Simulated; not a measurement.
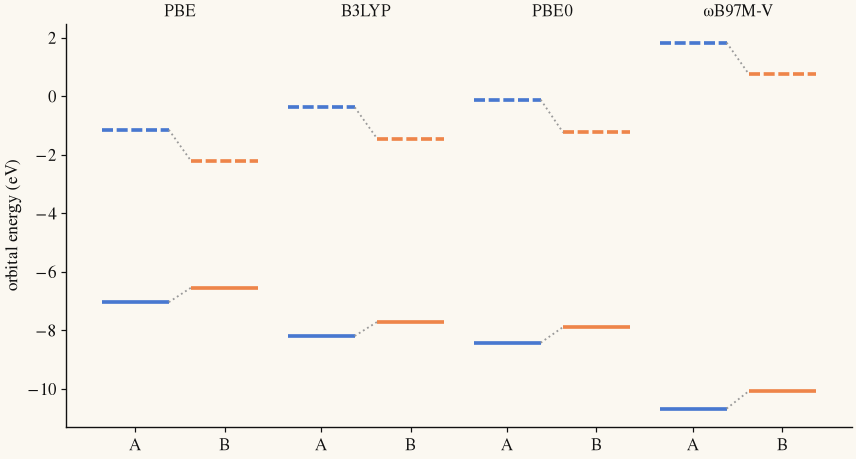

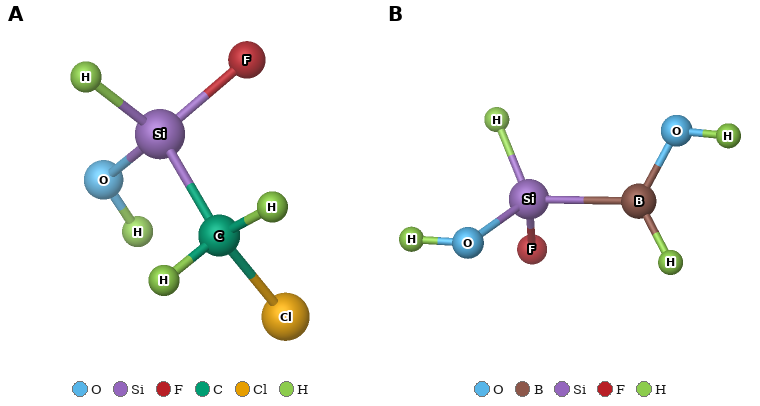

One change: A, CH₄ClFOSi (SMILES O[Si@H](F)CCl), becomes B, BSiH₄O₂F (SMILES OB[Si@H](O)F). CH₂Cl (bound through C) on Si is replaced by BH₂O (bound through B). HOMO (solid) and LUMO (dashed) computed in def2-TZVPP at PBE0-D4/def2-TZVP geometries, both minima by their frequencies, gas phase. Empty levels above zero depend strongly on the basis.

What does the change do to HOMO and LUMO?

PBE: the HOMO rises by 0.50 eV, the LUMO falls by 1.07 eV, and the separation goes from 5.89 to 4.32 eV. B3LYP: the HOMO rises by 0.48 eV, the LUMO falls by 1.07 eV, and the separation goes from 7.81 to 6.27 eV. PBE0: the HOMO rises by 0.54 eV, the LUMO falls by 1.12 eV, and the separation goes from 8.30 to 6.65 eV. ωB97M-V: the HOMO rises by 0.60 eV, the LUMO falls by 1.08 eV, and the separation goes from 12.51 to 10.82 eV.

Do the functionals agree on the effect?

They agree on the direction for both levels; the HOMO shift lies between 0.48 and 0.60 eV and the LUMO shift between −1.12 and −1.07 eV, while the separations themselves differ by up to 6.6 eV between functionals.

Caveats: one conformer of each flexible molecule.
